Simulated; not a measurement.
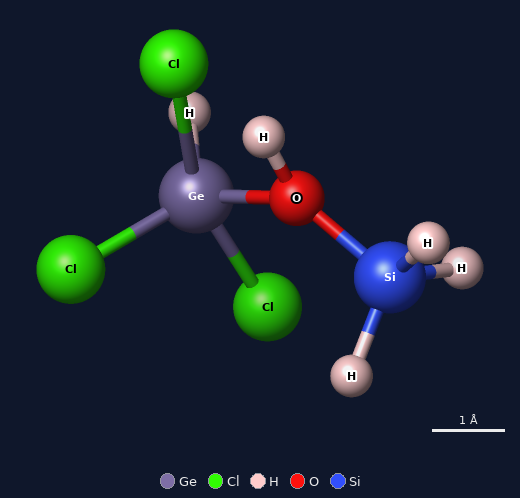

The starting structure (ball-and-stick view, seen at a tilt). Sticks mark near contacts.

## Molecular dynamics of GeSiH₅Cl₃O (part 1 of 5)

System: GeSiH₅Cl₃O.
Method: RKS PBE/def2-SVP.

It belongs to a series of runs on one base structure; here: dynamics from the highest image of the converged band.

## Input
```yaml
crystal:
  periodic: [false, false, false]
  atoms:
    - { symbol: Ge, position_ang: [-0.168715, 0.028204, -0.098353] }
    - { symbol: Cl, position_ang: [-0.323125, 0.904288, 2.388537] }
    - { symbol: H, position_ang: [1.134848, -0.635881, 0.366477] }
    - { symbol: Cl, position_ang: [-0.172224, 2.041268, -0.864538] }
    - { symbol: Cl, position_ang: [-0.667334, -1.139813, -1.922378] }
    - { symbol: O, position_ang: [-1.825312, -0.461788, 0.723241] }
    - { symbol: Si, position_ang: [-3.28758, -1.18123, 0.103541] }
    - { symbol: H, position_ang: [-3.041766, -2.620422, -0.214175] }
    - { symbol: H, position_ang: [-4.226405, -1.03816, 1.262855] }
    - { symbol: H, position_ang: [-3.766618, -0.404192, -1.079472] }
    - { symbol: H, position_ang: [-1.551767, 0.074926, 1.704766] }
basis:
  gaussian: { orbitals: def2-SVP }
hamiltonian:
  xc: pbe
md:
  timestep: 0.5
  n_steps: 200
  ensemble: nve
  temperature: 300.0
  initial_velocities: maxwell_boltzmann
  seed: 5308
```

Machine: 4 threads of Arm Neoverse V2, 24 GiB of memory available, shared host.

Run as:
```bash
dft run input.yaml --threads 4 --pin off --max-ram 5120MiB --backend cpu --events-out ev --progress --plain --runs-dir out
```

## What the program printed
```
Engine: dft, aarch64-unknown-linux-gnu
Functional definition: PBE
  parameter kappa = 0.804
  parameter beta = 0.06672455060314922
  exchange = pbe_x(kappa = kappa, mu = beta*pi^2/3)
  correlation = pbe_c(beta = beta)
1565 factors; their error is unknown
mean field evaluation 1: about -104037.5754 eV, gradient 5.3e1 eV
mean field evaluation 2: about -104015.7415 eV, gradient 1.2e2 eV
mean field evaluation 4: about -104042.3048 eV, gradient 8.3e0 eV
mean field evaluation 8: about -104042.4599 eV, gradient 1.7e-1 eV
mean field evaluation 16: about -104042.3527 eV, gradient 2.5e-4 eV
mean field -104042.35272729 eV, -3823.4859402882 hartree, gradient 6.0e-5 eV, S^2 0.000000; 0 other end points of the search recorded, 0 dependent functions left out
the calculation of the forces begins
reference -104042.35276478 eV, -3823.4859416659 hartree; 55, 55 occupied and 88, 88 virtual orbitals, 1565 factors
md step     0: t =     0.00 fs  T =   300.0 K  F+E_penalty+E_count = -104042.35272729 eV  E_kin = 0.349002 eV  conserved = -104042.00372529 eV  (27 SCF iters)
these checks for a lower state are left out or cut short: starts, cluster_reference, orbital_swaps, neighbouring_geometries, increment
1565 factors; their error is unknown
mean field -104042.34934654 eV, -3823.4858160482 hartree, gradient 1.7e-5 eV, S^2 0.000000; 0 other end points of the search recorded, 0 dependent functions left out
the calculation of the forces begins
reference -104042.34938401 eV, -3823.4858174250 hartree; 55, 55 occupied and 88, 88 virtual orbitals, 1565 factors
md step     1: t =     0.50 fs  T =   297.1 K  F+E_penalty+E_count = -104042.34934654 eV  E_kin = 0.345633 eV  conserved = -104042.00371347 eV  (30 SCF iters)
[... from here on the SCF iterations and repeated set-up lines of each step are left out, up to the last step ...]
md step     2: t =     1.00 fs  T =   289.0 K  F+E_penalty+E_count = -104042.33982928 eV  E_kin = 0.336184 eV  conserved = -104042.00364550 eV  (30 SCF iters)
md step     3: t =     1.50 fs  T =   276.6 K  F+E_penalty+E_count = -104042.32532825 eV  E_kin = 0.321801 eV  conserved = -104042.00352741 eV  (30 SCF iters)
md step     4: t =     2.00 fs  T =   261.7 K  F+E_penalty+E_count = -104042.30777208 eV  E_kin = 0.304395 eV  conserved = -104042.00337715 eV  (30 SCF iters)
md step     5: t =     2.50 fs  T =   246.1 K  F+E_penalty+E_count = -104042.28956951 eV  E_kin = 0.286346 eV  conserved = -104042.00322322 eV  (30 SCF iters)
md step     6: t =     3.00 fs  T =   232.2 K  F+E_penalty+E_count = -104042.27316767 eV  E_kin = 0.270070 eV  conserved = -104042.00309763 eV  (30 SCF iters)
md step     7: t =     3.50 fs  T =   221.4 K  F+E_penalty+E_count = -104042.26055759 eV  E_kin = 0.257530 eV  conserved = -104042.00302806 eV  (30 SCF iters)
md step     8: t =     4.00 fs  T =   214.7 K  F+E_penalty+E_count = -104042.25285288 eV  E_kin = 0.249826 eV  conserved = -104042.00302705 eV  (30 SCF iters)
md step     9: t =     4.50 fs  T =   212.3 K  F+E_penalty+E_count = -104042.25007892 eV  E_kin = 0.246987 eV  conserved = -104042.00309235 eV  (30 SCF iters)
md step    10: t =     5.00 fs  T =   213.2 K  F+E_penalty+E_count = -104042.25122256 eV  E_kin = 0.248019 eV  conserved = -104042.00320403 eV  (30 SCF iters)
md step    11: t =     5.50 fs  T =   215.9 K  F+E_penalty+E_count = -104042.25453284 eV  E_kin = 0.251199 eV  conserved = -104042.00333363 eV  (30 SCF iters)
md step    12: t =     6.00 fs  T =   218.8 K  F+E_penalty+E_count = -104042.25795901 eV  E_kin = 0.254507 eV  conserved = -104042.00345229 eV  (30 SCF iters)
md step    13: t =     6.50 fs  T =   220.1 K  F+E_penalty+E_count = -104042.25959730 eV  E_kin = 0.256059 eV  conserved = -104042.00353826 eV  (30 SCF iters)
md step    14: t =     7.00 fs  T =   218.7 K  F+E_penalty+E_count = -104042.25803747 eV  E_kin = 0.254458 eV  conserved = -104042.00357920 eV  (30 SCF iters)
md step    15: t =     7.50 fs  T =   214.0 K  F+E_penalty+E_count = -104042.25256207 eV  E_kin = 0.248989 eV  conserved = -104042.00357344 eV  (30 SCF iters)
md step    16: t =     8.00 fs  T =   206.0 K  F+E_penalty+E_count = -104042.24319579 eV  E_kin = 0.239669 eV  conserved = -104042.00352688 eV  (30 SCF iters)
md step    17: t =     8.50 fs  T =   195.3 K  F+E_penalty+E_count = -104042.23063687 eV  E_kin = 0.227190 eV  conserved = -104042.00344695 eV  (30 SCF iters)
md step    18: t =     9.00 fs  T =   182.9 K  F+E_penalty+E_count = -104042.21612008 eV  E_kin = 0.212774 eV  conserved = -104042.00334603 eV  (28 SCF iters)
md step    19: t =     9.50 fs  T =   170.2 K  F+E_penalty+E_count = -104042.20122477 eV  E_kin = 0.197987 eV  conserved = -104042.00323755 eV  (30 SCF iters)
md step    20: t =    10.00 fs  T =   158.6 K  F+E_penalty+E_count = -104042.18765918 eV  E_kin = 0.184524 eV  conserved = -104042.00313546 eV  (30 SCF iters)
md step    21: t =    10.50 fs  T =   149.6 K  F+E_penalty+E_count = -104042.17703456 eV  E_kin = 0.173981 eV  conserved = -104042.00305371 eV  (30 SCF iters)
md step    22: t =    11.00 fs  T =   144.1 K  F+E_penalty+E_count = -104042.17064754 eV  E_kin = 0.167643 eV  conserved = -104042.00300473 eV  (30 SCF iters)
md step    23: t =    11.50 fs  T =   142.9 K  F+E_penalty+E_count = -104042.16929207 eV  E_kin = 0.166299 eV  conserved = -104042.00299333 eV  (30 SCF iters)
md step    24: t =    12.00 fs  T =   146.2 K  F+E_penalty+E_count = -104042.17314469 eV  E_kin = 0.170121 eV  conserved = -104042.00302370 eV  (30 SCF iters)
md step    25: t =    12.50 fs  T =   153.5 K  F+E_penalty+E_count = -104042.18171713 eV  E_kin = 0.178626 eV  conserved = -104042.00309150 eV  (30 SCF iters)
md step    26: t =    13.00 fs  T =   163.9 K  F+E_penalty+E_count = -104042.19391499 eV  E_kin = 0.190725 eV  conserved = -104042.00319043 eV  (30 SCF iters)
md step    27: t =    13.50 fs  T =   176.1 K  F+E_penalty+E_count = -104042.20816911 eV  E_kin = 0.204862 eV  conserved = -104042.00330662 eV  (30 SCF iters)
md step    28: t =    14.00 fs  T =   188.4 K  F+E_penalty+E_count = -104042.22264298 eV  E_kin = 0.219218 eV  conserved = -104042.00342526 eV  (30 SCF iters)
md step    29: t =    14.50 fs  T =   199.4 K  F+E_penalty+E_count = -104042.23547203 eV  E_kin = 0.231941 eV  conserved = -104042.00353117 eV  (30 SCF iters)
md step    30: t =    15.00 fs  T =   207.5 K  F+E_penalty+E_count = -104042.24501227 eV  E_kin = 0.241403 eV  conserved = -104042.00360885 eV  (30 SCF iters)
md step    31: t =    15.50 fs  T =   211.8 K  F+E_penalty+E_count = -104042.25007896 eV  E_kin = 0.246433 eV  conserved = -104042.00364612 eV  (30 SCF iters)
md step    32: t =    16.00 fs  T =   211.9 K  F+E_penalty+E_count = -104042.25014448 eV  E_kin = 0.246510 eV  conserved = -104042.00363458 eV  (30 SCF iters)
md step    33: t =    16.50 fs  T =   207.9 K  F+E_penalty+E_count = -104042.24547177 eV  E_kin = 0.241901 eV  conserved = -104042.00357085 eV  (30 SCF iters)
md step    34: t =    17.00 fs  T =   200.9 K  F+E_penalty+E_count = -104042.23714895 eV  E_kin = 0.233689 eV  conserved = -104042.00346019 eV  (30 SCF iters)
md step    35: t =    17.50 fs  T =   192.3 K  F+E_penalty+E_count = -104042.22698392 eV  E_kin = 0.223664 eV  conserved = -104042.00331981 eV  (30 SCF iters)
md step    36: t =    18.00 fs  T =   184.0 K  F+E_penalty+E_count = -104042.21723145 eV  E_kin = 0.214055 eV  conserved = -104042.00317617 eV  (30 SCF iters)
md step    37: t =    18.50 fs  T =   178.0 K  F+E_penalty+E_count = -104042.21017560 eV  E_kin = 0.207115 eV  conserved = -104042.00306100 eV  (28 SCF iters)
md step    38: t =    19.00 fs  T =   175.9 K  F+E_penalty+E_count = -104042.20764007 eV  E_kin = 0.204637 eV  conserved = -104042.00300296 eV  (30 SCF iters)
md step    39: t =    19.50 fs  T =   178.4 K  F+E_penalty+E_count = -104042.21055179 eV  E_kin = 0.207535 eV  conserved = -104042.00301663 eV  (30 SCF iters)
md step    40: t =    20.00 fs  T =   185.3 K  F+E_penalty+E_count = -104042.21870037 eV  E_kin = 0.215600 eV  conserved = -104042.00310024 eV  (30 SCF iters)
md step    41: t =    20.50 fs  T =   195.6 K  F+E_penalty+E_count = -104042.23076782 eV  E_kin = 0.227532 eV  conserved = -104042.00323564 eV  (30 SCF iters)
md step    42: t =    21.00 fs  T =   207.4 K  F+E_penalty+E_count = -104042.24462237 eV  E_kin = 0.241230 eV  conserved = -104042.00339202 eV  (30 SCF iters)
md step    43: t =    21.50 fs  T =   218.6 K  F+E_penalty+E_count = -104042.25778771 eV  E_kin = 0.254250 eV  conserved = -104042.00353742 eV  (30 SCF iters)
md step    44: t =    22.00 fs  T =   227.2 K  F+E_penalty+E_count = -104042.26794090 eV  E_kin = 0.264296 eV  conserved = -104042.00364534 eV  (30 SCF iters)
md step    45: t =    22.50 fs  T =   231.8 K  F+E_penalty+E_count = -104042.27332385 eV  E_kin = 0.269623 eV  conserved = -104042.00370044 eV  (30 SCF iters)
md step    46: t =    23.00 fs  T =   231.5 K  F+E_penalty+E_count = -104042.27299651 eV  E_kin = 0.269297 eV  conserved = -104042.00369909 eV  (30 SCF iters)
md step    47: t =    23.50 fs  T =   226.3 K  F+E_penalty+E_count = -104042.26692007 eV  E_kin = 0.263275 eV  conserved = -104042.00364498 eV  (30 SCF iters)
md step    48: t =    24.00 fs  T =   216.9 K  F+E_penalty+E_count = -104042.25590292 eV  E_kin = 0.252354 eV  conserved = -104042.00354891 eV  (30 SCF iters)
md step    49: t =    24.50 fs  T =   204.6 K  F+E_penalty+E_count = -104042.24143790 eV  E_kin = 0.238013 eV  conserved = -104042.00342489 eV  (30 SCF iters)
md step    50: t =    25.00 fs  T =   191.0 K  F+E_penalty+E_count = -104042.22547245 eV  E_kin = 0.222182 eV  conserved = -104042.00329012 eV  (30 SCF iters)
md step    51: t =    25.50 fs  T =   177.9 K  F+E_penalty+E_count = -104042.21013365 eV  E_kin = 0.206971 eV  conserved = -104042.00316245 eV  (30 SCF iters)
md step    52: t =    26.00 fs  T =   167.1 K  F+E_penalty+E_count = -104042.19744028 eV  E_kin = 0.194381 eV  conserved = -104042.00305910 eV  (30 SCF iters)
md step    53: t =    26.50 fs  T =   159.9 K  F+E_penalty+E_count = -104042.18903202 eV  E_kin = 0.186037 eV  conserved = -104042.00299489 eV  (30 SCF iters)
md step    54: t =    27.00 fs  T =   157.3 K  F+E_penalty+E_count = -104042.18594696 eV  E_kin = 0.182972 eV  conserved = -104042.00297536 eV  (23 SCF iters)
md step    55: t =    27.50 fs  T =   159.4 K  F+E_penalty+E_count = -104042.18849780 eV  E_kin = 0.185494 eV  conserved = -104042.00300335 eV  (23 SCF iters)
md step    56: t =    28.00 fs  T =   166.0 K  F+E_penalty+E_count = -104042.19624054 eV  E_kin = 0.193169 eV  conserved = -104042.00307187 eV  (31 SCF iters)
md step    57: t =    28.50 fs  T =   176.1 K  F+E_penalty+E_count = -104042.20806687 eV  E_kin = 0.204894 eV  conserved = -104042.00317334 eV  (28 SCF iters)
md step    58: t =    29.00 fs  T =   188.3 K  F+E_penalty+E_count = -104042.22236796 eV  E_kin = 0.219076 eV  conserved = -104042.00329165 eV  (30 SCF iters)
md step    59: t =    29.50 fs  T =   201.0 K  F+E_penalty+E_count = -104042.23727171 eV  E_kin = 0.233861 eV  conserved = -104042.00341114 eV  (30 SCF iters)
md step    60: t =    30.00 fs  T =   212.6 K  F+E_penalty+E_count = -104042.25089439 eV  E_kin = 0.247378 eV  conserved = -104042.00351633 eV  (30 SCF iters)
md step    61: t =    30.50 fs  T =   221.8 K  F+E_penalty+E_count = -104042.26158926 eV  E_kin = 0.257996 eV  conserved = -104042.00359327 eV  (30 SCF iters)
md step    62: t =    31.00 fs  T =   227.4 K  F+E_penalty+E_count = -104042.26817222 eV  E_kin = 0.264541 eV  conserved = -104042.00363131 eV  (30 SCF iters)
md step    63: t =    31.50 fs  T =   229.1 K  F+E_penalty+E_count = -104042.27010556 eV  E_kin = 0.266483 eV  conserved = -104042.00362225 eV  (30 SCF iters)
md step    64: t =    32.00 fs  T =   227.0 K  F+E_penalty+E_count = -104042.26762403 eV  E_kin = 0.264064 eV  conserved = -104042.00356036 eV  (30 SCF iters)
md step    65: t =    32.50 fs  T =   222.1 K  F+E_penalty+E_count = -104042.26178035 eV  E_kin = 0.258329 eV  conserved = -104042.00345183 eV  (30 SCF iters)
md step    66: t =    33.00 fs  T =   215.8 K  F+E_penalty+E_count = -104042.25435055 eV  E_kin = 0.251039 eV  conserved = -104042.00331189 eV  (30 SCF iters)
md step    67: t =    33.50 fs  T =   210.1 K  F+E_penalty+E_count = -104042.24758617 eV  E_kin = 0.244420 eV  conserved = -104042.00316583 eV  (30 SCF iters)
md step    68: t =    34.00 fs  T =   207.0 K  F+E_penalty+E_count = -104042.24381317 eV  E_kin = 0.240767 eV  conserved = -104042.00304635 eV  (30 SCF iters)
md step    69: t =    34.50 fs  T =   208.0 K  F+E_penalty+E_count = -104042.24493539 eV  E_kin = 0.241955 eV  conserved = -104042.00298076 eV  (30 SCF iters)
md step    70: t =    35.00 fs  T =   214.0 K  F+E_penalty+E_count = -104042.25198325 eV  E_kin = 0.248994 eV  conserved = -104042.00298889 eV  (30 SCF iters)
md step    71: t =    35.50 fs  T =   225.0 K  F+E_penalty+E_count = -104042.26482435 eV  E_kin = 0.261753 eV  conserved = -104042.00307145 eV  (30 SCF iters)
md step    72: t =    36.00 fs  T =   239.8 K  F+E_penalty+E_count = -104042.28215465 eV  E_kin = 0.278944 eV  conserved = -104042.00321015 eV  (30 SCF iters)
md step    73: t =    36.50 fs  T =   256.5 K  F+E_penalty+E_count = -104042.30177494 eV  E_kin = 0.298400 eV  conserved = -104042.00337519 eV  (30 SCF iters)
md step    74: t =    37.00 fs  T =   272.9 K  F+E_penalty+E_count = -104042.32106171 eV  E_kin = 0.317529 eV  conserved = -104042.00353222 eV  (30 SCF iters)
md step    75: t =    37.50 fs  T =   287.0 K  F+E_penalty+E_count = -104042.33749823 eV  E_kin = 0.333847 eV  conserved = -104042.00365106 eV  (30 SCF iters)
md step    76: t =    38.00 fs  T =   296.9 K  F+E_penalty+E_count = -104042.34913383 eV  E_kin = 0.345418 eV  conserved = -104042.00371546 eV  (28 SCF iters)
md step    77: t =    38.50 fs  T =   301.9 K  F+E_penalty+E_count = -104042.35487356 eV  E_kin = 0.351154 eV  conserved = -104042.00371912 eV  (30 SCF iters)
md step    78: t =    39.00 fs  T =   301.7 K  F+E_penalty+E_count = -104042.35459101 eV  E_kin = 0.350925 eV  conserved = -104042.00366564 eV  (30 SCF iters)
md step    79: t =    39.50 fs  T =   297.0 K  F+E_penalty+E_count = -104042.34907599 eV  E_kin = 0.345510 eV  conserved = -104042.00356647 eV  (30 SCF iters)
md step    80: t =    40.00 fs  T =   289.2 K  F+E_penalty+E_count = -104042.33985518 eV  E_kin = 0.336417 eV  conserved = -104042.00343835 eV  (30 SCF iters)
md step    81: t =    40.50 fs  T =   279.9 K  F+E_penalty+E_count = -104042.32892637 eV  E_kin = 0.325625 eV  conserved = -104042.00330130 eV  (30 SCF iters)
md step    82: t =    41.00 fs  T =   271.0 K  F+E_penalty+E_count = -104042.31844188 eV  E_kin = 0.315267 eV  conserved = -104042.00317445 eV  (30 SCF iters)
md step    83: t =    41.50 fs  T =   264.2 K  F+E_penalty+E_count = -104042.31038875 eV  E_kin = 0.307312 eV  conserved = -104042.00307715 eV  (29 SCF iters)
md step    84: t =    42.00 fs  T =   260.7 K  F+E_penalty+E_count = -104042.30629652 eV  E_kin = 0.303274 eV  conserved = -104042.00302275 eV  (30 SCF iters)
md step    85: t =    42.50 fs  T =   261.3 K  F+E_penalty+E_count = -104042.30702899 eV  E_kin = 0.304011 eV  conserved = -104042.00301835 eV  (30 SCF iters)
md step    86: t =    43.00 fs  T =   266.1 K  F+E_penalty+E_count = -104042.31268149 eV  E_kin = 0.309622 eV  conserved = -104042.00305906 eV  (30 SCF iters)
md step    87: t =    43.50 fs  T =   274.6 K  F+E_penalty+E_count = -104042.32261421 eV  E_kin = 0.319479 eV  conserved = -104042.00313551 eV  (30 SCF iters)
md step    88: t =    44.00 fs  T =   285.7 K  F+E_penalty+E_count = -104042.33559240 eV  E_kin = 0.332355 eV  conserved = -104042.00323773 eV  (30 SCF iters)
md step    89: t =    44.50 fs  T =   298.0 K  F+E_penalty+E_count = -104042.34999257 eV  E_kin = 0.346644 eV  conserved = -104042.00334863 eV  (30 SCF iters)
md step    90: t =    45.00 fs  T =   310.0 K  F+E_penalty+E_count = -104042.36405682 eV  E_kin = 0.360604 eV  conserved = -104042.00345310 eV  (30 SCF iters)
md step    91: t =    45.50 fs  T =   320.3 K  F+E_penalty+E_count = -104042.37613409 eV  E_kin = 0.372596 eV  conserved = -104042.00353818 eV  (30 SCF iters)
md step    92: t =    46.00 fs  T =   327.8 K  F+E_penalty+E_count = -104042.38489363 eV  E_kin = 0.381300 eV  conserved = -104042.00359367 eV  (30 SCF iters)
md step    93: t =    46.50 fs  T =   331.7 K  F+E_penalty+E_count = -104042.38949807 eV  E_kin = 0.385888 eV  conserved = -104042.00360996 eV  (30 SCF iters)
md step    94: t =    47.00 fs  T =   331.9 K  F+E_penalty+E_count = -104042.38974160 eV  E_kin = 0.386158 eV  conserved = -104042.00358350 eV  (30 SCF iters)
md step    95: t =    47.50 fs  T =   328.9 K  F+E_penalty+E_count = -104042.38612422 eV  E_kin = 0.382613 eV  conserved = -104042.00351095 eV  (28 SCF iters)
md step    96: t =    48.00 fs  T =   323.6 K  F+E_penalty+E_count = -104042.37986521 eV  E_kin = 0.376466 eV  conserved = -104042.00339943 eV  (30 SCF iters)
md step    97: t =    48.50 fs  T =   317.6 K  F+E_penalty+E_count = -104042.37279082 eV  E_kin = 0.369527 eV  conserved = -104042.00326348 eV  (30 SCF iters)
md step    98: t =    49.00 fs  T =   312.9 K  F+E_penalty+E_count = -104042.36708686 eV  E_kin = 0.363959 eV  conserved = -104042.00312792 eV  (30 SCF iters)
md step    99: t =    49.50 fs  T =   311.1 K  F+E_penalty+E_count = -104042.36490732 eV  E_kin = 0.361885 eV  conserved = -104042.00302280 eV  (30 SCF iters)
md step   100: t =    50.00 fs  T =   313.7 K  F+E_penalty+E_count = -104042.36790747 eV  E_kin = 0.364931 eV  conserved = -104042.00297636 eV  (30 SCF iters)
md step   101: t =    50.50 fs  T =   321.3 K  F+E_penalty+E_count = -104042.37681534 eV  E_kin = 0.373811 eV  conserved = -104042.00300429 eV  (30 SCF iters)
md step   102: t =    51.00 fs  T =   333.6 K  F+E_penalty+E_count = -104042.39118656 eV  E_kin = 0.388082 eV  conserved = -104042.00310464 eV  (30 SCF iters)
md step   103: t =    51.50 fs  T =   349.1 K  F+E_penalty+E_count = -104042.40943645 eV  E_kin = 0.406178 eV  conserved = -104042.00325804 eV  (30 SCF iters)
md step   104: t =    52.00 fs  T =   366.0 K  F+E_penalty+E_count = -104042.42915512 eV  E_kin = 0.425724 eV  conserved = -104042.00343075 eV  (30 SCF iters)
md step   105: t =    52.50 fs  T =   381.7 K  F+E_penalty+E_count = -104042.44762463 eV  E_kin = 0.444039 eV  conserved = -104042.00358584 eV  (30 SCF iters)
md step   106: t =    53.00 fs  T =   394.3 K  F+E_penalty+E_count = -104042.46238466 eV  E_kin = 0.458692 eV  conserved = -104042.00369238 eV  (30 SCF iters)
md step   107: t =    53.50 fs  T =   402.3 K  F+E_penalty+E_count = -104042.47170797 eV  E_kin = 0.467973 eV  conserved = -104042.00373452 eV  (30 SCF iters)
md step   108: t =    54.00 fs  T =   405.0 K  F+E_penalty+E_count = -104042.47487747 eV  E_kin = 0.471169 eV  conserved = -104042.00370889 eV  (30 SCF iters)
md step   109: t =    54.50 fs  T =   402.8 K  F+E_penalty+E_count = -104042.47224546 eV  E_kin = 0.468620 eV  conserved = -104042.00362548 eV  (29 SCF iters)
md step   110: t =    55.00 fs  T =   396.8 K  F+E_penalty+E_count = -104042.46508370 eV  E_kin = 0.461580 eV  conserved = -104042.00350334 eV  (30 SCF iters)
md step   111: t =    55.50 fs  T =   388.5 K  F+E_penalty+E_count = -104042.45528077 eV  E_kin = 0.451914 eV  conserved = -104042.00336720 eV  (30 SCF iters)
md step   112: t =    56.00 fs  T =   379.7 K  F+E_penalty+E_count = -104042.44495512 eV  E_kin = 0.441713 eV  conserved = -104042.00324222 eV  (30 SCF iters)
```

The PBE/def2-SVP dynamics run behind this (11 atoms in its input) needed 5.5 min on 4 threads of Arm Neoverse V2. The machine was shared, so the time is rough. The program was a development build.
